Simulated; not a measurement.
# Mn_C in C: formation energy and charge states

Mn on a C site (Mn_C) in C (Fd3̄m), in a supercell of 128 atoms. The energies are PBEsol results of an electronic-structure code. Formation energies are given with chemical potentials of the pure elements. The solid line is the lowest formation energy, dotted lines continue each charge state, and the slope is the charge.

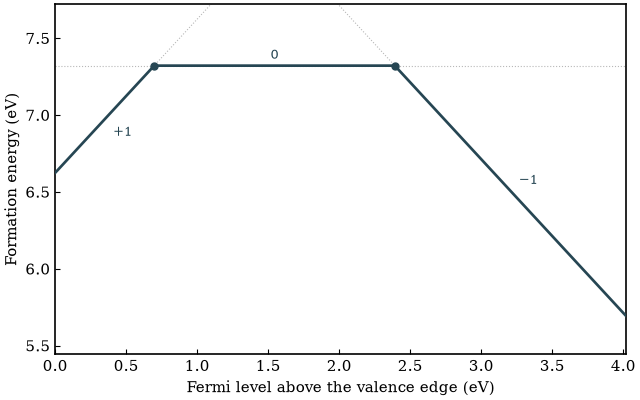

As the Fermi level rises through the gap, the lowest state goes +1 → 0 → −1. The transition levels are ε(+1/0) = 0.70 eV and ε(0/−1) = 2.39 eV, counted from the valence edge.

Charge states from +1 to −1 were run. Charged states carry corrections for the periodic images and the potential's zero, of up to 0.56 eV. PBEsol gives a gap of 4.02 eV, probably less than the measured one, and it can misplace deep levels by an eV or more. The chemical potential of Mn is that of the pure element; where a compound with the host's elements holds it more firmly, the true limit is lower, which raises all these energies alike and leaves the levels alone.

Unless a measurement is named, the values are calculated.

Wall times in the study that this comes from, which may hold more runs than are used here, all on 4 threads of Arm Neoverse V1, shared host:

| run | level | formula | atoms | charge | k-mesh | cutoff | runs | wall time |
| --- | --- | --- | --- | --- | --- | --- | --- | --- |
| relaxation of atoms | PBEsol | MnC127 | 128 | -1 | 1×1×1 | 420 eV | 1 | 2.5 min |
| relaxation of atoms | PBEsol, spin-polarised | MnC127 | 128 | -1 | 1×1×1 | 420 eV | 1 | 9.6 min |
| relaxation of atoms | PBEsol, spin-polarised | MnC127 | 128 | 0 | 1×1×1 | 420 eV | 1 | 6.8 min |
| relaxation of atoms | PBEsol | MnC127 | 128 | +1 | 1×1×1 | 420 eV | 1 | 3.6 min |
| relaxation of atoms | PBEsol, spin-polarised | MnC127 | 128 | +1 | 1×1×1 | 420 eV | 1 | 5.5 min |
| relaxation of atoms and bands | PBEsol | C | 2 | 0 | 4×4×4 | 420 eV | 1 | 0.55 s |
| SCF, from a saved state | PBEsol | MnC127 | 128 | -1 | 2×2×2 | 420 eV | 1 | 1.7 min |
| SCF, from a saved state | PBEsol, spin-polarised | MnC127 | 128 | 0 | 2×2×2 | 420 eV | 4 | 3.9 to 5.4 min each |
| SCF and fields at the nuclei, from a saved state | PBEsol, spin-polarised | MnC127 | 128 | -1 | 2×2×2 | 420 eV | 1 | 7.4 min |
| SCF and fields at the nuclei, from a saved state | PBEsol, spin-polarised | MnC127 | 128 | 0 | 2×2×2 | 420 eV | 1 | 6.4 min |
| SCF, from a saved state | PBEsol | MnC127 | 128 | +1 | 2×2×2 | 420 eV | 1 | 2.5 min |
| SCF and fields at the nuclei, from a saved state | PBEsol, spin-polarised | MnC127 | 128 | +1 | 2×2×2 | 420 eV | 1 | 3.8 min |
| SCF and bands | PBEsol | C | 2 | 0 | 8×8×8 | 420 eV | 1 | 0.55 s |
| place-levels (post-processing) | PBEsol | MnC127 | 128 | 0 | – | – | 1 | 0.9 s |

Each time is that of one step. Some steps read the files of earlier runs, which need not all be listed here.
